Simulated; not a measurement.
# H15N4O+: geometry at several levels

The task, for H15N4O+: geometry at several levels. Charge +1.

Program: an electronic-structure code. Level of theory: the levels named in each step. These are calculated values, not measurements.

**1. Starting point**

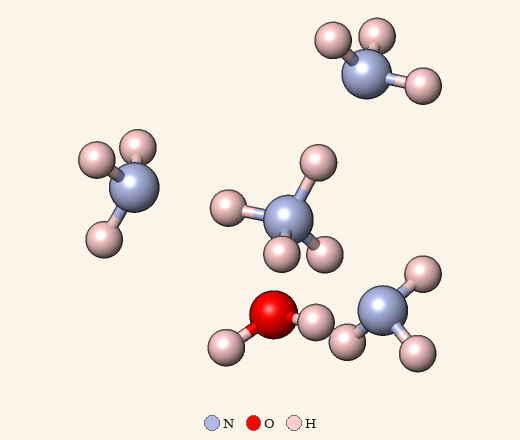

The starting structure, seen from a chosen angle (nitrogen light blue, oxygen red, hydrogen pink).

As a file:

```xyz
20

N    -2.0737   -0.5715   -1.6997
N     2.3188   -1.1388   -0.9930
N    -0.5048   -1.0862    2.4583
O     0.2408    2.7146    0.2350
N     0.0081   -0.0782   -0.0157
H    -2.6947    0.2296   -1.7394
H    -1.7672   -0.7585   -2.6481
H    -2.6283   -1.3666   -1.4024
H     2.5185   -0.8497   -1.9443
H     3.1100   -0.8586   -0.4236
H     2.2917   -2.1526   -0.9883
H    -0.6447   -2.0905    2.4640
H     0.2492   -0.8857    3.1060
H    -1.3450   -0.6646    2.8393
H     0.8786    3.2756   -0.2122
H    -0.3250    3.2929    0.7519
H     0.9026   -0.4851   -0.4051
H    -0.1870   -0.4874    0.9396
H     0.1124    0.9393    0.0770
H    -0.7974   -0.2810   -0.6701
```

**2. A rough first relaxation, PBE-D4/def2-SVP**

This run stands in another session on the same molecule. It ended at:

```xyz
20

N    -2.1779   -0.5798   -1.7933
N     2.4428   -1.1732   -1.0373
N    -0.5335   -1.1262    2.6064
O     0.1910    2.8050    0.1519
N     0.0037   -0.0397   -0.0056
H    -2.8179    0.2241   -1.8724
H    -1.8819   -0.7831   -2.7591
H    -2.7747   -1.3746   -1.5214
H     2.6540   -0.8902   -2.0054
H     3.2781   -0.9126   -0.4929
H     2.4428   -2.2036   -1.0526
H    -0.6473   -2.1503    2.6191
H     0.2167   -0.9303    3.2852
H    -1.3916   -0.7548    3.0397
H     0.9000    3.3658   -0.2116
H    -0.2501    3.3802    0.8031
H     0.9092   -0.4580   -0.3904
H    -0.1998   -0.4480    0.9614
H     0.1068    0.9987    0.0753
H    -0.8075   -0.2525   -0.6708
```

**3. Relaxation, HF/STO-3G**

The input, input.yaml:

```yaml
crystal:
  periodic: [false, false, false]
  atoms:
    - { symbol: "N", position_ang: [-2.17790587, -0.57977722, -1.79325344] }
    - { symbol: "N", position_ang: [2.44281131, -1.17316685, -1.03729812] }
    - { symbol: "N", position_ang: [-0.53353535, -1.12615249, 2.60639147] }
    - { symbol: O, position_ang: [0.19099301, 2.80499709, 0.15192099] }
    - { symbol: "N", position_ang: [0.00370485, -0.03966072, -0.00555964] }
    - { symbol: H, position_ang: [-2.81792703, 0.22410733, -1.87238923] }
    - { symbol: H, position_ang: [-1.88187108, -0.78307677, -2.75911709] }
    - { symbol: H, position_ang: [-2.77468868, -1.37458439, -1.52141193] }
    - { symbol: H, position_ang: [2.65401538, -0.89016092, -2.00543464] }
    - { symbol: H, position_ang: [3.27814894, -0.91260666, -0.49293427] }
    - { symbol: H, position_ang: [2.44276528, -2.20357828, -1.05263984] }
    - { symbol: H, position_ang: [-0.64732854, -2.15025706, 2.61907115] }
    - { symbol: H, position_ang: [0.21671477, -0.93034995, 3.28515806] }
    - { symbol: H, position_ang: [-1.39158703, -0.75484286, 3.03971165] }
    - { symbol: H, position_ang: [0.90004539, 3.3658214, -0.21155947] }
    - { symbol: H, position_ang: [-0.25013948, 3.38022439, 0.80305292] }
    - { symbol: H, position_ang: [0.90922749, -0.45803462, -0.39043668] }
    - { symbol: H, position_ang: [-0.19981209, -0.4480228, 0.9614052] }
    - { symbol: H, position_ang: [0.10683015, 0.99869073, 0.07533497] }
    - { symbol: H, position_ang: [-0.80751142, -0.25252935, -0.67079206] }
total_charge: 1
basis:
  gaussian: { orbitals: STO-3G }
hamiltonian:
  xc: hf
relax:
  f_tol: 0.004
  max_steps: 150
```

The run is started by

```sh
dft run input.yaml --threads 4 --pin off --max-ram 10240MiB --backend cpu --events-out ev --progress --plain --runs-dir out
```

Output:

```text
Warning: RAYON_NUM_THREADS=4 ignored (pool sized by the plan → 4); use --threads N
The last accepted step is kept in <dir> (removed where the run ends without a failure and the disk answers)
Engine: dft, x86_64-unknown-linux-gnu
Functional definition: HF
  exchange = exact_x
  correlation = 0
554 factors; integrals over basis functions are off by at most 6.0e-6 eV
mean field evaluation 1: about -8088.7059 eV, gradient 3.0e1 eV
mean field evaluation 2: about -8088.8949 eV, gradient 3.0e1 eV
mean field evaluation 4: about -8091.7068 eV, gradient 1.3e0 eV
mean field evaluation 8: about -8091.7130 eV, gradient 3.1e-5 eV
mean field -8091.71297042 eV, -297.3649669028 hartree, gradient 2.2e-5 eV, S^2 0.000000; 0 other end points of the search recorded, 0 dependent functions left out
the calculation of the forces begins
reference -8091.71297042 eV, -297.3649669028 hartree; 25, 25 occupied and 15, 15 virtual orbitals, 554 factors
relax step   1: F+E_penalty+E_count = -8091.71297042 eV  Δ(F+E_penalty+E_count) = +0.000e0 eV  max|allowed force component| = 1.719e0 eV/Å  Δτ_max = 0.0000 Å  (24 SCF iters, accepted)
these checks for a lower state are left out or cut short: starts, cluster_reference, orbital_swaps, neighbouring_geometries, increment
554 factors; integrals over basis functions are off by at most 9.7e-6 eV
mean field evaluation 16: about -8092.0498 eV, gradient 2.8e-4 eV
mean field -8092.04977210 eV, -297.3773441363 hartree, gradient 8.1e-6 eV, S^2 0.000000; 0 other end points of the search recorded, 0 dependent functions left out
the calculation of the forces begins
reference -8092.04977210 eV, -297.3773441363 hartree; 25, 25 occupied and 15, 15 virtual orbitals, 554 factors
relax step   2: F+E_penalty+E_count = -8092.04977210 eV  Δ(F+E_penalty+E_count) = -3.368e-1 eV  max|allowed force component| = 3.213e-1 eV/Å  Δτ_max = 0.1930 Å  (30 SCF iters, accepted)
these checks for a lower state are left out or cut short: starts, cluster_reference, orbital_swaps, neighbouring_geometries, increment
554 factors; integrals over basis functions are off by at most 9.8e-6 eV
mean field -8092.06627558 eV, -297.3779506279 hartree, gradient 8.6e-6 eV, S^2 0.000000; 0 other end points of the search recorded, 0 dependent functions left out
the calculation of the forces begins
reference -8092.06627558 eV, -297.3779506279 hartree; 25, 25 occupied and 15, 15 virtual orbitals, 554 factors
relax step   3: F+E_penalty+E_count = -8092.06627558 eV  Δ(F+E_penalty+E_count) = -1.650e-2 eV  max|allowed force component| = 2.416e-1 eV/Å  Δτ_max = 0.0612 Å  (23 SCF iters, accepted)
[... from here on, the SCF cycles and remarks between the steps are left out ...]
relax step   4: F+E_penalty+E_count = -8092.07269086 eV  Δ(F+E_penalty+E_count) = -6.415e-3 eV  max|allowed force component| = 1.659e-1 eV/Å  Δτ_max = 0.1041 Å  (28 SCF iters, accepted)
relax step   5: F+E_penalty+E_count = -8092.07342365 eV  Δ(F+E_penalty+E_count) = -7.328e-4 eV  max|allowed force component| = 8.122e-3 eV/Å  Δτ_max = 0.0180 Å  (24 SCF iters, accepted)
relax step   6: F+E_penalty+E_count = -8092.07349091 eV  Δ(F+E_penalty+E_count) = -6.726e-5 eV  max|allowed force component| = 1.477e-3 eV/Å  Δτ_max = 0.0117 Å  (24 SCF iters, accepted)
relax step   7: F+E_penalty+E_count = -8092.07347719 eV  Δ(F+E_penalty+E_count) = +1.372e-5 eV  max|allowed force component| = 6.413e-2 eV/Å  Δτ_max = 0.0336 Å  (23 SCF iters, rejected (line search))
relax step   8: F+E_penalty+E_count = -8092.07352504 eV  Δ(F+E_penalty+E_count) = -3.412e-5 eV  max|allowed force component| = 2.459e-2 eV/Å  Δτ_max = 0.0164 Å  (24 SCF iters, accepted)
relax step   9: F+E_penalty+E_count = -8092.07356506 eV  Δ(F+E_penalty+E_count) = -4.003e-5 eV  max|allowed force component| = 9.504e-3 eV/Å  Δτ_max = 0.0185 Å  (24 SCF iters, accepted)
relax step  10: F+E_penalty+E_count = -8092.07358330 eV  Δ(F+E_penalty+E_count) = -1.823e-5 eV  max|allowed force component| = 2.085e-2 eV/Å  Δτ_max = 0.0162 Å  (24 SCF iters, accepted)
relax step  11: F+E_penalty+E_count = -8092.07360504 eV  Δ(F+E_penalty+E_count) = -2.175e-5 eV  max|allowed force component| = 2.716e-2 eV/Å  Δτ_max = 0.0148 Å  (24 SCF iters, accepted)
relax step  12: F+E_penalty+E_count = -8092.07363652 eV  Δ(F+E_penalty+E_count) = -3.148e-5 eV  max|allowed force component| = 3.112e-2 eV/Å  Δτ_max = 0.0208 Å  (23 SCF iters, accepted)
relax step  13: F+E_penalty+E_count = -8092.07366522 eV  Δ(F+E_penalty+E_count) = -2.870e-5 eV  max|allowed force component| = 2.869e-2 eV/Å  Δτ_max = 0.0147 Å  (24 SCF iters, accepted)
relax step  14: F+E_penalty+E_count = -8092.07370313 eV  Δ(F+E_penalty+E_count) = -3.791e-5 eV  max|allowed force component| = 2.532e-2 eV/Å  Δτ_max = 0.0246 Å  (23 SCF iters, accepted)
relax step  15: F+E_penalty+E_count = -8092.07372168 eV  Δ(F+E_penalty+E_count) = -1.854e-5 eV  max|allowed force component| = 2.972e-2 eV/Å  Δτ_max = 0.0203 Å  (23 SCF iters, accepted)
relax step  16: F+E_penalty+E_count = -8092.07374311 eV  Δ(F+E_penalty+E_count) = -2.144e-5 eV  max|allowed force component| = 2.329e-2 eV/Å  Δτ_max = 0.0079 Å  (24 SCF iters, accepted)
relax step  17: F+E_penalty+E_count = -8092.07378092 eV  Δ(F+E_penalty+E_count) = -3.781e-5 eV  max|allowed force component| = 7.743e-3 eV/Å  Δτ_max = 0.0196 Å  (24 SCF iters, accepted)
relax step  18: F+E_penalty+E_count = -8092.07378521 eV  Δ(F+E_penalty+E_count) = -4.289e-6 eV  max|allowed force component| = 4.040e-2 eV/Å  Δτ_max = 0.0312 Å  (23 SCF iters, accepted)
relax step  19: F+E_penalty+E_count = -8092.07382603 eV  Δ(F+E_penalty+E_count) = -4.082e-5 eV  max|allowed force component| = 9.830e-3 eV/Å  Δτ_max = 0.0020 Å  (24 SCF iters, accepted)
relax step  20: F+E_penalty+E_count = -8092.07382570 eV  Δ(F+E_penalty+E_count) = +3.323e-7 eV  max|allowed force component| = 6.211e-3 eV/Å  Δτ_max = 0.0005 Å  (24 SCF iters, rejected (line search))
relax step  21: F+E_penalty+E_count = -8092.07382855 eV  Δ(F+E_penalty+E_count) = -2.521e-6 eV  max|allowed force component| = 1.344e-3 eV/Å  Δτ_max = 0.0002 Å  (24 SCF iters, accepted)
relax step  22: F+E_penalty+E_count = -8092.07385159 eV  Δ(F+E_penalty+E_count) = -2.303e-5 eV  max|allowed force component| = 7.430e-3 eV/Å  Δτ_max = 0.0168 Å  (24 SCF iters, accepted)
relax step  23: F+E_penalty+E_count = -8092.07297189 eV  Δ(F+E_penalty+E_count) = +8.797e-4 eV  max|allowed force component| = 1.991e-1 eV/Å  Δτ_max = 0.0729 Å  (23 SCF iters, rejected (line search))
relax step  24: F+E_penalty+E_count = -8092.07384485 eV  Δ(F+E_penalty+E_count) = +6.737e-6 eV  max|allowed force component| = 7.837e-3 eV/Å  Δτ_max = 0.0021 Å  (25 SCF iters, rejected (line search))
relax step  25: F+E_penalty+E_count = -8092.07385473 eV  Δ(F+E_penalty+E_count) = -3.140e-6 eV  max|allowed force component| = 7.650e-4 eV/Å  Δτ_max = 0.0011 Å  (25 SCF iters, accepted)
these checks for a lower state are left out or cut short: starts, cluster_reference, orbital_swaps, neighbouring_geometries, increment
554 factors; integrals over basis functions are off by at most 9.5e-6 eV
mean field -8092.07387040 eV, -297.3782297326 hartree, gradient 8.1e-6 eV, S^2 0.000000; 0 other end points of the search recorded, 0 dependent functions left out
the calculation of the forces begins
reference -8092.07387040 eV, -297.3782297326 hartree; 25, 25 occupied and 15, 15 virtual orbitals, 554 factors
relax step  26: F+E_penalty+E_count = -8092.07387040 eV  Δ(F+E_penalty+E_count) = -1.568e-5 eV  max|allowed force component| = 1.238e-3 eV/Å  Δτ_max = 0.0093 Å  (24 SCF iters, accepted)
554 factors; integrals over basis functions are off by at most 9.5e-6 eV
mean field evaluation 192: about -8092.0739 eV, gradient 2.9e-4 eV
mean field -8092.07387040 eV, -297.3782297326 hartree, gradient 8.1e-6 eV, S^2 0.000000; 1 other end points of the search recorded, 0 dependent functions left out
the calculation of the forces begins
reference -8092.07387040 eV, -297.3782297326 hartree; 25, 25 occupied and 15, 15 virtual orbitals, 554 factors
Total energy: -8092.07387040 eV, -297.3782297326 hartree
Atom 0 at    -2.048559    -0.586639    -1.678456 Å, force    -0.000644    -0.000058    -0.000846 eV/Å
Atom 1 at     2.290403    -1.075519    -0.970316 Å, force     0.000338    -0.000163     0.000251 eV/Å
Atom 2 at    -0.528826    -1.036787     2.444703 Å, force     0.000023     0.000003     0.000069 eV/Å
Atom 3 at     0.149323     2.588499     0.108118 Å, force     0.000051     0.000084     0.000084 eV/Å
Atom 4 at    -0.008810    -0.024373    -0.008569 Å, force     0.000076     0.000398     0.000108 eV/Å
Atom 5 at    -2.768036     0.152029    -1.680382 Å, force     0.000200    -0.000250     0.000315 eV/Å
Atom 6 at    -1.764048    -0.684356    -2.664704 Å, force    -0.000001     0.000430     0.000579 eV/Å
Atom 7 at    -2.557906    -1.456050    -1.459578 Å, force     0.000418     0.000089    -0.000141 eV/Å
Atom 8 at     2.553394    -0.716982    -1.900734 Å, force    -0.000055    -0.000104     0.000177 eV/Å
Atom 9 at     3.113436    -0.899402    -0.374509 Å, force    -0.000227    -0.000088    -0.000112 eV/Å
Atom 10 at     2.255832    -2.100241    -1.080182 Å, force    -0.000009     0.000067     0.000088 eV/Å
Atom 11 at    -0.618493    -2.064008     2.453709 Å, force    -0.000025     0.000062    -0.000079 eV/Å
Atom 12 at     0.194943    -0.826709     3.148541 Å, force     0.000068    -0.000007     0.000008 eV/Å
Atom 13 at    -1.408657    -0.689260     2.855206 Å, force    -0.000041     0.000009     0.000073 eV/Å
Atom 14 at     0.841213     3.110087    -0.357293 Å, force     0.000095     0.000030    -0.001238 eV/Å
Atom 15 at     0.014659     3.103692     0.935049 Å, force    -0.000270    -0.000110     0.000947 eV/Å
Atom 16 at     0.896235    -0.437364    -0.385454 Å, force     0.000005    -0.000049    -0.000161 eV/Å
Atom 17 at    -0.211008    -0.423053     0.956866 Å, force     0.000095    -0.000367    -0.000054 eV/Å
Atom 18 at     0.080487     1.022320     0.055288 Å, force    -0.000193    -0.000036    -0.000061 eV/Å
Atom 19 at    -0.812633    -0.258843    -0.668084 Å, force     0.000095     0.000059    -0.000006 eV/Å
Dipole moment:     0.126204    -0.109793     0.080732 e Å
```

Run time: 23 s. Hardware: 4 threads of Intel Xeon at 2.50GHz (Skylake/Cascade Lake), shared host; peak memory 0.1 GiB.

The steps of the relaxation:

```csv
step,energy from step 1 (eV),largest force component (eV/Å)
1,0.0000,1.7187
2,-0.3368,0.3213
3,-0.3533,0.2416
4,-0.3597,0.1659
5,-0.3605,0.0081
6,-0.3605,0.0015
7,-0.3605,0.0641
8,-0.3606,0.0246
9,-0.3606,0.0095
10,-0.3606,0.0209
11,-0.3606,0.0272
12,-0.3607,0.0311
13,-0.3607,0.0287
14,-0.3607,0.0253
15,-0.3608,0.0297
16,-0.3608,0.0233
17,-0.3608,0.0077
18,-0.3608,0.0404
19,-0.3609,0.0098
20,-0.3609,0.0062
21,-0.3609,0.0013
22,-0.3609,0.0074
23,-0.3600,0.1991
24,-0.3609,0.0078
25,-0.3609,0.0008
26,-0.3609,0.0012
```

Step 1 is the start. Steps 7, 20, 23, 24 were tried and not accepted.

Before: Bond lengths (14 of 15 bonds, heavy atoms first): N1–H6 1.031 Å, N1–H7 1.030 Å, N1–H8 1.030 Å, N2–H9 1.031 Å, N2–H10 1.031 Å, N2–H11 1.031 Å, N3–H12 1.030 Å, N3–H13 1.031 Å, N3–H14 1.030 Å, O4–H15 0.974 Å, O4–H16 0.974 Å, N5–H17 1.069 Å, N5–H18 1.069 Å, N5–H19 1.047 Å. Angles (14 of 16 angles, heavy atoms first): H6–N1–H7 105.1°, H6–N1–H8 105.2°, H7–N1–H8 105.2°, H9–N2–H10 105.1°, H9–N2–H11 105.1°, H10–N2–H11 105.1°, H12–N3–H13 105.1°, H12–N3–H14 105.1°, H13–N3–H14 105.1°, H15–O4–H16 103.8°, H17–N5–H18 109.7°, H17–N5–H19 109.4°, H17–N5–H20 109.9°, H18–N5–H19 109.1°.

After: Bond lengths (14 of 15 bonds, heavy atoms first): N1–H6 1.031 Å, N1–H7 1.031 Å, N1–H8 1.031 Å, N2–H9 1.031 Å, N2–H10 1.031 Å, N2–H11 1.031 Å, N3–H12 1.031 Å, N3–H13 1.031 Å, N3–H14 1.031 Å, O4–H15 0.984 Å, O4–H16 0.984 Å, N5–H17 1.064 Å, N5–H18 1.064 Å, N5–H19 1.052 Å. Angles (14 of 16 angles, heavy atoms first): H6–N1–H7 105.0°, H6–N1–H8 105.1°, H7–N1–H8 105.0°, H9–N2–H10 105.0°, H9–N2–H11 104.9°, H10–N2–H11 105.0°, H12–N3–H13 105.0°, H12–N3–H14 105.0°, H13–N3–H14 105.0°, H15–O4–H16 102.5°, H17–N5–H18 109.7°, H17–N5–H19 109.6°, H17–N5–H20 109.7°, H18–N5–H19 109.5°.

(Continued in part 2 of 3.)
